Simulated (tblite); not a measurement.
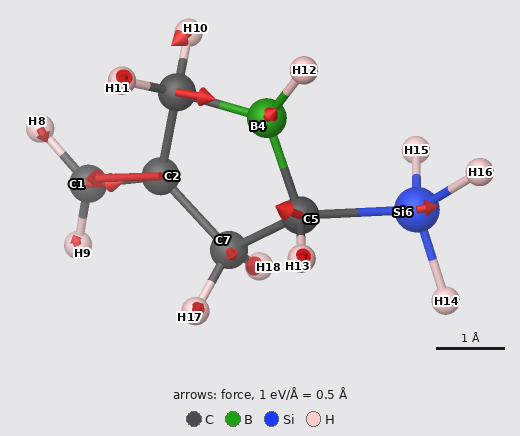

Starting geometry of C₅H₁₁BSi with the computed forces as red arrows. Style: ball-and-stick. Shown at a tilt.

The calculation used tblite 0.8.0, GFN2-xTB geometry optimisation, gas phase. 

Question: Is this structure relaxed? If not, where do the atoms go?

Answer: It isn't relaxed: the largest force vector, on a C atom, is 2.89 eV/Å. The final displacements have little in common with the starting forces (cosine between the two patterns 0.08). The largest move after the best rigid fit is that of an H atom, 1.01 Å. Largest moves by element: H 1.01 Å, C 0.67 Å, Si 0.44 Å, B 0.23 Å. Near-neighbour distances that change, for instance: C–Si 1.877 → 1.921 Å, C–C 1.353 → 1.321 Å, C–H 1.121 → 1.092 Å, B–C 1.575 → 1.552 Å. Among the angles between lasting bonds that change: B–C–H 108.7° → 117.2°, C–C–C 116.3° → 109.0°, H–C–H 112.2° → 105.4°. Among other motions, torsion angles change about C–C by about 35°, C–C by about 35°, C–C by about 25°. Over 112 geometry steps the energy falls by 26.8 kJ/mol.

Timing: the GFN2-xTB geometry optimisation behind this (18 atoms in its input) took 1.3 s (wall time) on one thread of Arm Neoverse N1, with a peak memory of 0.18 GiB. The host was shared, so the time is rough.
